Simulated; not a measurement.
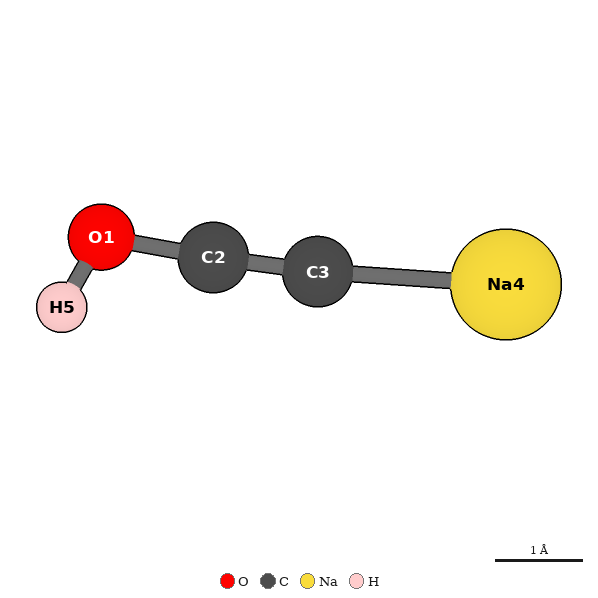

Numbered structure. Computed geometry: PBE0-D4/def2-TZVP optimisation. No frequency run is at hand to confirm it as a minimum.

Which atoms are bonded, and how long are the bonds?

```json
{"bond": "O1–C2", "length (Å)": "1.321"}
{"bond": "O1–H5", "length (Å)": "0.963"}
{"bond": "C2–C3", "length (Å)": "1.225"}
{"bond": "C3–Na4", "length (Å)": "2.195"}
```

The PBE0-D4/def2-TZVP run behind this (5 atoms in its input) took 5.5 s of wall time on 2 threads of AMD EPYC 9R45. The host was shared, so the time is rough. The program was a development build.
